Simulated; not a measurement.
**SiNH7ClOF: molecular dynamics (part 1 of 4)**

- system: SiNH7ClOF
- method: RKS B3LYP-D4/def2-SVP

It belongs to a series of runs on one base structure; here: dynamics from the highest image of the converged band. Figures and captions count atoms from 1; the log counts them from 0 in places.

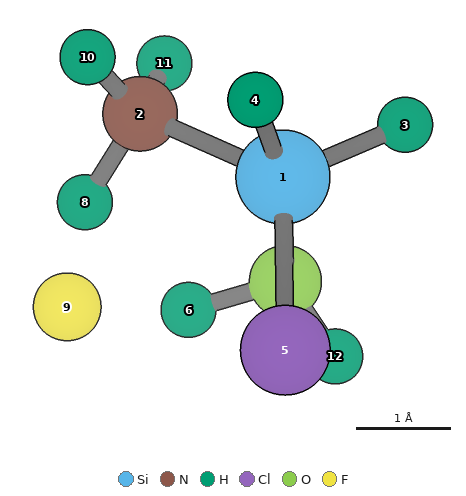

*The input geometry (ball-and-stick view, seen at a tilt; atoms are numbered from 1 in the order of the input).*

Bond lengths as drawn: Cl–Si 2.13 Å, H–N 1.02 to 1.19 Å, H–O 0.97 to 1.09 Å, H–Si 1.49 to 1.51 Å, N–Si 1.89 Å and O–Si 1.99 Å.

**Results in brief**

| quantity | value |
| --- | --- |
| outcome | finished |
| mean temperature over the second half | 326 K |
| trajectory | 160 steps, 80 fs |
| ensemble | nve |
| temperature in the input | 300.0 K |
| time step | 0.5 fs |
| potential energy (last step) | −26760.5865 eV |
| mean-field energy (last step) | −26760.1935 eV |
| largest force (length of the vector) (last step) | 1.136 eV/Å |
| hardware | 2 threads of Intel Xeon (Granite Rapids), 64 GiB of memory available, shared host |
| wall time | 5.7 min (CPU time 11 min) |
| peak memory | 0.29 GiB |

**Remarks**

So short a trajectory is not equilibrated.

**The input**
```yaml
crystal:
  periodic: [false, false, false]
  atoms:
    - { symbol: Si, position_ang: [-1.012138, -0.404509, -0.104306] }
    - { symbol: "N", position_ang: [0.414042, -0.343138, 1.130101] }
    - { symbol: H, position_ang: [-1.160463, -1.686032, -0.840573] }
    - { symbol: H, position_ang: [-2.02897, -0.545768, 0.998571] }
    - { symbol: Cl, position_ang: [-1.932912, 1.325199, -0.930161] }
    - { symbol: H, position_ang: [1.137047, 0.742873, -0.833036] }
    - { symbol: O, position_ang: [0.50896, -0.005848, -1.326014] }
    - { symbol: H, position_ang: [1.080839, 0.599919, 0.837183] }
    - { symbol: F, position_ang: [1.683888, 1.428071, 0.115721] }
    - { symbol: H, position_ang: [0.080925, -0.339623, 2.094957] }
    - { symbol: H, position_ang: [1.047728, -1.139105, 1.014322] }
    - { symbol: H, position_ang: [0.181054, 0.36786, -2.156766] }
basis:
  gaussian: { orbitals: def2-SVP }
hamiltonian:
  xc: b3lyp
  dispersion: d4
md:
  timestep: 0.5
  n_steps: 160
  ensemble: nve
  temperature: 300.0
  initial_velocities: maxwell_boltzmann
  seed: 8657
```

Run as:
```bash
dft run input.yaml --threads 2 --pin off --max-ram 3072MiB --backend cpu --events-out ev --progress --plain --runs-dir out
```

**Log**
```
Engine: dft, x86_64-unknown-linux-gnu
Functional definition: B3LYP
  parameter a0 = 0.2
  parameter ax = 0.72
  parameter ac = 0.81
  exchange = (1 - a0 - ax)*slater_x + ax*b88_x + a0*exact_x
  correlation = (1 - ac)*vwn_rpa_c + ac*lyp_c
1171 factors; integrals over basis functions are off by at most 4.7e-4 eV
mean field evaluation 1: about -26752.5847 eV, gradient 6.6e1 eV
mean field evaluation 2: about -26745.6269 eV, gradient 8.9e1 eV
mean field evaluation 4: about -26760.0065 eV, gradient 4.0e0 eV
mean field evaluation 8: about -26760.0413 eV, gradient 1.4e-1 eV
mean field evaluation 16: about -26760.0414 eV, gradient 2.0e-5 eV
mean field -26760.04136406 eV, -983.4133815217 hartree, gradient 2.0e-5 eV, S^2 0.000000; 0 other end points of the search recorded, 0 dependent functions left out
the calculation of the forces begins
reference -26760.04160814 eV, -983.4133904913 hartree; 31, 31 occupied and 82, 82 virtual orbitals, 1171 factors
md step     0: t =     0.00 fs  T =   300.0 K  F+E_penalty+E_count = -26760.45751886 eV  E_kin = 0.387780 eV  conserved = -26760.06973886 eV  (27 SCF iters)
these checks for a lower state are left out or cut short: starts, cluster_reference, orbital_swaps, neighbouring_geometries, increment
1171 factors; integrals over basis functions are off by at most 4.7e-4 eV
mean field -26760.03558878 eV, -983.4131692840 hartree, gradient 7.8e-5 eV, S^2 0.000000; 0 other end points of the search recorded, 0 dependent functions left out
the calculation of the forces begins
reference -26760.03583266 eV, -983.4131782466 hartree; 31, 31 occupied and 82, 82 virtual orbitals, 1171 factors
md step     1: t =     0.50 fs  T =   295.7 K  F+E_penalty+E_count = -26760.45188617 eV  E_kin = 0.382225 eV  conserved = -26760.06966098 eV  (27 SCF iters, 3 dispersion substeps)
[... from here on the SCF iterations and repeated set-up lines of each step are left out, up to the last step ...]
md step     2: t =     1.00 fs  T =   283.8 K  F+E_penalty+E_count = -26760.43623238 eV  E_kin = 0.366794 eV  conserved = -26760.06943864 eV  (27 SCF iters, 3 dispersion substeps)
md step     3: t =     1.50 fs  T =   266.8 K  F+E_penalty+E_count = -26760.41401850 eV  E_kin = 0.344871 eV  conserved = -26760.06914730 eV  (27 SCF iters, 3 dispersion substeps)
md step     4: t =     2.00 fs  T =   248.2 K  F+E_penalty+E_count = -26760.38975503 eV  E_kin = 0.320859 eV  conserved = -26760.06889569 eV  (27 SCF iters, 3 dispersion substeps)
md step     5: t =     2.50 fs  T =   231.0 K  F+E_penalty+E_count = -26760.36735416 eV  E_kin = 0.298589 eV  conserved = -26760.06876475 eV  (27 SCF iters, 3 dispersion substeps)
md step     6: t =     3.00 fs  T =   216.7 K  F+E_penalty+E_count = -26760.34889860 eV  E_kin = 0.280136 eV  conserved = -26760.06876247 eV  (27 SCF iters, 3 dispersion substeps)
md step     7: t =     3.50 fs  T =   205.5 K  F+E_penalty+E_count = -26760.33450120 eV  E_kin = 0.265671 eV  conserved = -26760.06882990 eV  (27 SCF iters, 3 dispersion substeps)
md step     8: t =     4.00 fs  T =   196.7 K  F+E_penalty+E_count = -26760.32317304 eV  E_kin = 0.254283 eV  conserved = -26760.06889039 eV  (27 SCF iters, 3 dispersion substeps)
md step     9: t =     4.50 fs  T =   189.6 K  F+E_penalty+E_count = -26760.31397784 eV  E_kin = 0.245079 eV  conserved = -26760.06889914 eV  (27 SCF iters, 3 dispersion substeps)
md step    10: t =     5.00 fs  T =   184.0 K  F+E_penalty+E_count = -26760.30674048 eV  E_kin = 0.237882 eV  conserved = -26760.06885848 eV  (26 SCF iters, 3 dispersion substeps)
md step    11: t =     5.50 fs  T =   180.4 K  F+E_penalty+E_count = -26760.30204978 eV  E_kin = 0.233247 eV  conserved = -26760.06880237 eV  (27 SCF iters, 3 dispersion substeps)
md step    12: t =     6.00 fs  T =   179.5 K  F+E_penalty+E_count = -26760.30075250 eV  E_kin = 0.231980 eV  conserved = -26760.06877279 eV  (28 SCF iters, 3 dispersion substeps)
md step    13: t =     6.50 fs  T =   181.4 K  F+E_penalty+E_count = -26760.30330294 eV  E_kin = 0.234501 eV  conserved = -26760.06880152 eV  (27 SCF iters, 3 dispersion substeps)
md step    14: t =     7.00 fs  T =   186.0 K  F+E_penalty+E_count = -26760.30927293 eV  E_kin = 0.240376 eV  conserved = -26760.06889721 eV  (27 SCF iters, 3 dispersion substeps)
md step    15: t =     7.50 fs  T =   192.0 K  F+E_penalty+E_count = -26760.31720748 eV  E_kin = 0.248162 eV  conserved = -26760.06904509 eV  (26 SCF iters, 3 dispersion substeps)
md step    16: t =     8.00 fs  T =   197.8 K  F+E_penalty+E_count = -26760.32486729 eV  E_kin = 0.255661 eV  conserved = -26760.06920626 eV  (26 SCF iters, 3 dispersion substeps)
md step    17: t =     8.50 fs  T =   201.5 K  F+E_penalty+E_count = -26760.32982190 eV  E_kin = 0.260490 eV  conserved = -26760.06933193 eV  (26 SCF iters, 3 dispersion substeps)
md step    18: t =     9.00 fs  T =   201.8 K  F+E_penalty+E_count = -26760.33022747 eV  E_kin = 0.260853 eV  conserved = -26760.06937462 eV  (26 SCF iters, 3 dispersion substeps)
md step    19: t =     9.50 fs  T =   198.2 K  F+E_penalty+E_count = -26760.32556267 eV  E_kin = 0.256254 eV  conserved = -26760.06930891 eV  (26 SCF iters, 3 dispersion substeps)
md step    20: t =    10.00 fs  T =   191.8 K  F+E_penalty+E_count = -26760.31700630 eV  E_kin = 0.247859 eV  conserved = -26760.06914764 eV  (28 SCF iters, 3 dispersion substeps)
md step    21: t =    10.50 fs  T =   184.3 K  F+E_penalty+E_count = -26760.30718473 eV  E_kin = 0.238231 eV  conserved = -26760.06895341 eV  (25 SCF iters, 3 dispersion substeps)
md step    22: t =    11.00 fs  T =   178.2 K  F+E_penalty+E_count = -26760.29919565 eV  E_kin = 0.230381 eV  conserved = -26760.06881422 eV  (26 SCF iters, 3 dispersion substeps)
md step    23: t =    11.50 fs  T =   175.2 K  F+E_penalty+E_count = -26760.29525143 eV  E_kin = 0.226453 eV  conserved = -26760.06879842 eV  (26 SCF iters, 3 dispersion substeps)
md step    24: t =    12.00 fs  T =   175.4 K  F+E_penalty+E_count = -26760.29564180 eV  E_kin = 0.226732 eV  conserved = -26760.06890957 eV  (25 SCF iters, 3 dispersion substeps)
md step    25: t =    12.50 fs  T =   177.6 K  F+E_penalty+E_count = -26760.29868339 eV  E_kin = 0.229603 eV  conserved = -26760.06908031 eV  (26 SCF iters, 3 dispersion substeps)
md step    26: t =    13.00 fs  T =   179.9 K  F+E_penalty+E_count = -26760.30173012 eV  E_kin = 0.232514 eV  conserved = -26760.06921652 eV  (27 SCF iters, 3 dispersion substeps)
md step    27: t =    13.50 fs  T =   180.5 K  F+E_penalty+E_count = -26760.30260205 eV  E_kin = 0.233346 eV  conserved = -26760.06925645 eV  (27 SCF iters, 3 dispersion substeps)
md step    28: t =    14.00 fs  T =   179.0 K  F+E_penalty+E_count = -26760.30057534 eV  E_kin = 0.231381 eV  conserved = -26760.06919417 eV  (26 SCF iters, 3 dispersion substeps)
md step    29: t =    14.50 fs  T =   176.0 K  F+E_penalty+E_count = -26760.29651189 eV  E_kin = 0.227441 eV  conserved = -26760.06907103 eV  (27 SCF iters, 3 dispersion substeps)
md step    30: t =    15.00 fs  T =   172.8 K  F+E_penalty+E_count = -26760.29226343 eV  E_kin = 0.223320 eV  conserved = -26760.06894315 eV  (27 SCF iters, 3 dispersion substeps)
md step    31: t =    15.50 fs  T =   170.9 K  F+E_penalty+E_count = -26760.28980627 eV  E_kin = 0.220950 eV  conserved = -26760.06885586 eV  (27 SCF iters, 3 dispersion substeps)
md step    32: t =    16.00 fs  T =   171.5 K  F+E_penalty+E_count = -26760.29050606 eV  E_kin = 0.221671 eV  conserved = -26760.06883494 eV  (27 SCF iters, 3 dispersion substeps)
md step    33: t =    16.50 fs  T =   174.7 K  F+E_penalty+E_count = -26760.29469621 eV  E_kin = 0.225813 eV  conserved = -26760.06888359 eV  (27 SCF iters, 3 dispersion substeps)
md step    34: t =    17.00 fs  T =   180.0 K  F+E_penalty+E_count = -26760.30160190 eV  E_kin = 0.232613 eV  conserved = -26760.06898841 eV  (26 SCF iters, 3 dispersion substeps)
md step    35: t =    17.50 fs  T =   186.0 K  F+E_penalty+E_count = -26760.30955739 eV  E_kin = 0.240437 eV  conserved = -26760.06912082 eV  (25 SCF iters, 3 dispersion substeps)
md step    36: t =    18.00 fs  T =   191.3 K  F+E_penalty+E_count = -26760.31647938 eV  E_kin = 0.247241 eV  conserved = -26760.06923867 eV  (26 SCF iters, 3 dispersion substeps)
md step    37: t =    18.50 fs  T =   194.4 K  F+E_penalty+E_count = -26760.32054958 eV  E_kin = 0.251256 eV  conserved = -26760.06929326 eV  (26 SCF iters, 3 dispersion substeps)
md step    38: t =    19.00 fs  T =   194.7 K  F+E_penalty+E_count = -26760.32097866 eV  E_kin = 0.251732 eV  conserved = -26760.06924638 eV  (26 SCF iters, 3 dispersion substeps)
md step    39: t =    19.50 fs  T =   193.0 K  F+E_penalty+E_count = -26760.31857239 eV  E_kin = 0.249476 eV  conserved = -26760.06909603 eV  (30 SCF iters, 3 dispersion substeps)
md step    40: t =    20.00 fs  T =   190.9 K  F+E_penalty+E_count = -26760.31571121 eV  E_kin = 0.246815 eV  conserved = -26760.06889660 eV  (30 SCF iters, 3 dispersion substeps)
md step    41: t =    20.50 fs  T =   190.9 K  F+E_penalty+E_count = -26760.31548138 eV  E_kin = 0.246736 eV  conserved = -26760.06874531 eV  (28 SCF iters, 3 dispersion substeps)
md step    42: t =    21.00 fs  T =   194.5 K  F+E_penalty+E_count = -26760.32018083 eV  E_kin = 0.251448 eV  conserved = -26760.06873302 eV  (29 SCF iters, 3 dispersion substeps)
md step    43: t =    21.50 fs  T =   202.0 K  F+E_penalty+E_count = -26760.32996678 eV  E_kin = 0.261084 eV  conserved = -26760.06888249 eV  (29 SCF iters, 3 dispersion substeps)
md step    44: t =    22.00 fs  T =   211.5 K  F+E_penalty+E_count = -26760.34252686 eV  E_kin = 0.273397 eV  conserved = -26760.06913026 eV  (26 SCF iters, 3 dispersion substeps)
md step    45: t =    22.50 fs  T =   220.2 K  F+E_penalty+E_count = -26760.35404380 eV  E_kin = 0.284679 eV  conserved = -26760.06936529 eV  (26 SCF iters, 3 dispersion substeps)
md step    46: t =    23.00 fs  T =   225.4 K  F+E_penalty+E_count = -26760.36088345 eV  E_kin = 0.291390 eV  conserved = -26760.06949349 eV  (26 SCF iters, 3 dispersion substeps)
md step    47: t =    23.50 fs  T =   225.6 K  F+E_penalty+E_count = -26760.36105783 eV  E_kin = 0.291580 eV  conserved = -26760.06947762 eV  (26 SCF iters, 3 dispersion substeps)
md step    48: t =    24.00 fs  T =   220.9 K  F+E_penalty+E_count = -26760.35483189 eV  E_kin = 0.285492 eV  conserved = -26760.06933985 eV  (26 SCF iters, 3 dispersion substeps)
md step    49: t =    24.50 fs  T =   213.0 K  F+E_penalty+E_count = -26760.34442548 eV  E_kin = 0.275292 eV  conserved = -26760.06913353 eV  (26 SCF iters, 3 dispersion substeps)
md step    50: t =    25.00 fs  T =   204.4 K  F+E_penalty+E_count = -26760.33318270 eV  E_kin = 0.264266 eV  conserved = -26760.06891683 eV  (26 SCF iters, 3 dispersion substeps)
md step    51: t =    25.50 fs  T =   198.0 K  F+E_penalty+E_count = -26760.32462509 eV  E_kin = 0.255886 eV  conserved = -26760.06873949 eV  (26 SCF iters, 3 dispersion substeps)
md step    52: t =    26.00 fs  T =   195.7 K  F+E_penalty+E_count = -26760.32163418 eV  E_kin = 0.252995 eV  conserved = -26760.06863895 eV  (26 SCF iters, 3 dispersion substeps)
md step    53: t =    26.50 fs  T =   199.0 K  F+E_penalty+E_count = -26760.32583137 eV  E_kin = 0.257189 eV  conserved = -26760.06864240 eV  (27 SCF iters, 3 dispersion substeps)
md step    54: t =    27.00 fs  T =   207.6 K  F+E_penalty+E_count = -26760.33716523 eV  E_kin = 0.268408 eV  conserved = -26760.06875703 eV  (26 SCF iters, 3 dispersion substeps)
md step    55: t =    27.50 fs  T =   220.4 K  F+E_penalty+E_count = -26760.35384022 eV  E_kin = 0.284886 eV  conserved = -26760.06895442 eV  (27 SCF iters, 3 dispersion substeps)
md step    56: t =    28.00 fs  T =   234.9 K  F+E_penalty+E_count = -26760.37280490 eV  E_kin = 0.303639 eV  conserved = -26760.06916609 eV  (26 SCF iters, 3 dispersion substeps)
md step    57: t =    28.50 fs  T =   248.7 K  F+E_penalty+E_count = -26760.39083874 eV  E_kin = 0.321533 eV  conserved = -26760.06930534 eV  (27 SCF iters, 3 dispersion substeps)
md step    58: t =    29.00 fs  T =   260.3 K  F+E_penalty+E_count = -26760.40584563 eV  E_kin = 0.336525 eV  conserved = -26760.06932079 eV  (25 SCF iters, 3 dispersion substeps)
md step    59: t =    29.50 fs  T =   269.5 K  F+E_penalty+E_count = -26760.41758970 eV  E_kin = 0.348354 eV  conserved = -26760.06923555 eV  (26 SCF iters, 3 dispersion substeps)
md step    60: t =    30.00 fs  T =   277.1 K  F+E_penalty+E_count = -26760.42731503 eV  E_kin = 0.358178 eV  conserved = -26760.06913683 eV  (26 SCF iters, 3 dispersion substeps)
md step    61: t =    30.50 fs  T =   284.2 K  F+E_penalty+E_count = -26760.43643588 eV  E_kin = 0.367322 eV  conserved = -26760.06911371 eV  (25 SCF iters, 3 dispersion substeps)
md step    62: t =    31.00 fs  T =   290.9 K  F+E_penalty+E_count = -26760.44521343 eV  E_kin = 0.376021 eV  conserved = -26760.06919246 eV  (26 SCF iters, 3 dispersion substeps)
md step    63: t =    31.50 fs  T =   296.3 K  F+E_penalty+E_count = -26760.45235701 eV  E_kin = 0.383032 eV  conserved = -26760.06932531 eV  (28 SCF iters, 3 dispersion substeps)
md step    64: t =    32.00 fs  T =   298.9 K  F+E_penalty+E_count = -26760.45574935 eV  E_kin = 0.386322 eV  conserved = -26760.06942782 eV  (26 SCF iters, 3 dispersion substeps)
md step    65: t =    32.50 fs  T =   297.3 K  F+E_penalty+E_count = -26760.45372368 eV  E_kin = 0.384289 eV  conserved = -26760.06943503 eV  (27 SCF iters, 3 dispersion substeps)
md step    66: t =    33.00 fs  T =   291.5 K  F+E_penalty+E_count = -26760.44607222 eV  E_kin = 0.376740 eV  conserved = -26760.06933214 eV  (27 SCF iters, 3 dispersion substeps)
md step    67: t =    33.50 fs  T =   282.5 K  F+E_penalty+E_count = -26760.43430385 eV  E_kin = 0.365152 eV  conserved = -26760.06915188 eV  (27 SCF iters, 3 dispersion substeps)
md step    68: t =    34.00 fs  T =   272.5 K  F+E_penalty+E_count = -26760.42116112 eV  E_kin = 0.352208 eV  conserved = -26760.06895314 eV  (26 SCF iters, 3 dispersion substeps)
md step    69: t =    34.50 fs  T =   263.8 K  F+E_penalty+E_count = -26760.40971960 eV  E_kin = 0.340925 eV  conserved = -26760.06879460 eV  (27 SCF iters, 3 dispersion substeps)
md step    70: t =    35.00 fs  T =   258.2 K  F+E_penalty+E_count = -26760.40245922 eV  E_kin = 0.333740 eV  conserved = -26760.06871915 eV  (27 SCF iters, 3 dispersion substeps)
md step    71: t =    35.50 fs  T =   256.7 K  F+E_penalty+E_count = -26760.40057797 eV  E_kin = 0.331832 eV  conserved = -26760.06874601 eV  (26 SCF iters, 3 dispersion substeps)
md step    72: t =    36.00 fs  T =   259.0 K  F+E_penalty+E_count = -26760.40368252 eV  E_kin = 0.334813 eV  conserved = -26760.06886928 eV  (25 SCF iters, 3 dispersion substeps)
md step    73: t =    36.50 fs  T =   263.7 K  F+E_penalty+E_count = -26760.40989282 eV  E_kin = 0.340836 eV  conserved = -26760.06905717 eV  (26 SCF iters, 3 dispersion substeps)
md step    74: t =    37.00 fs  T =   268.5 K  F+E_penalty+E_count = -26760.41636290 eV  E_kin = 0.347109 eV  conserved = -26760.06925431 eV  (26 SCF iters, 3 dispersion substeps)
md step    75: t =    37.50 fs  T =   271.4 K  F+E_penalty+E_count = -26760.42016960 eV  E_kin = 0.350779 eV  conserved = -26760.06939081 eV  (25 SCF iters, 3 dispersion substeps)
md step    76: t =    38.00 fs  T =   270.8 K  F+E_penalty+E_count = -26760.41940234 eV  E_kin = 0.349998 eV  conserved = -26760.06940447 eV  (25 SCF iters, 3 dispersion substeps)
md step    77: t =    38.50 fs  T =   266.8 K  F+E_penalty+E_count = -26760.41409287 eV  E_kin = 0.344820 eV  conserved = -26760.06927336 eV  (25 SCF iters, 3 dispersion substeps)
md step    78: t =    39.00 fs  T =   261.1 K  F+E_penalty+E_count = -26760.40649368 eV  E_kin = 0.337452 eV  conserved = -26760.06904153 eV  (25 SCF iters, 3 dispersion substeps)
md step    79: t =    39.50 fs  T =   256.5 K  F+E_penalty+E_count = -26760.40035817 eV  E_kin = 0.331550 eV  conserved = -26760.06880773 eV  (25 SCF iters, 3 dispersion substeps)
md step    80: t =    40.00 fs  T =   255.8 K  F+E_penalty+E_count = -26760.39939251 eV  E_kin = 0.330710 eV  conserved = -26760.06868208 eV  (26 SCF iters, 3 dispersion substeps)
md step    81: t =    40.50 fs  T =   260.6 K  F+E_penalty+E_count = -26760.40558270 eV  E_kin = 0.336857 eV  conserved = -26760.06872587 eV  (26 SCF iters, 3 dispersion substeps)
md step    82: t =    41.00 fs  T =   270.3 K  F+E_penalty+E_count = -26760.41825981 eV  E_kin = 0.349338 eV  conserved = -26760.06892225 eV  (25 SCF iters, 3 dispersion substeps)
md step    83: t =    41.50 fs  T =   282.5 K  F+E_penalty+E_count = -26760.43434147 eV  E_kin = 0.365151 eV  conserved = -26760.06919027 eV  (25 SCF iters, 3 dispersion substeps)
md step    84: t =    42.00 fs  T =   294.1 K  F+E_penalty+E_count = -26760.44957449 eV  E_kin = 0.380149 eV  conserved = -26760.06942549 eV  (26 SCF iters, 3 dispersion substeps)
md step    85: t =    42.50 fs  T =   302.2 K  F+E_penalty+E_count = -26760.46017551 eV  E_kin = 0.390633 eV  conserved = -26760.06954209 eV  (28 SCF iters, 3 dispersion substeps)
```
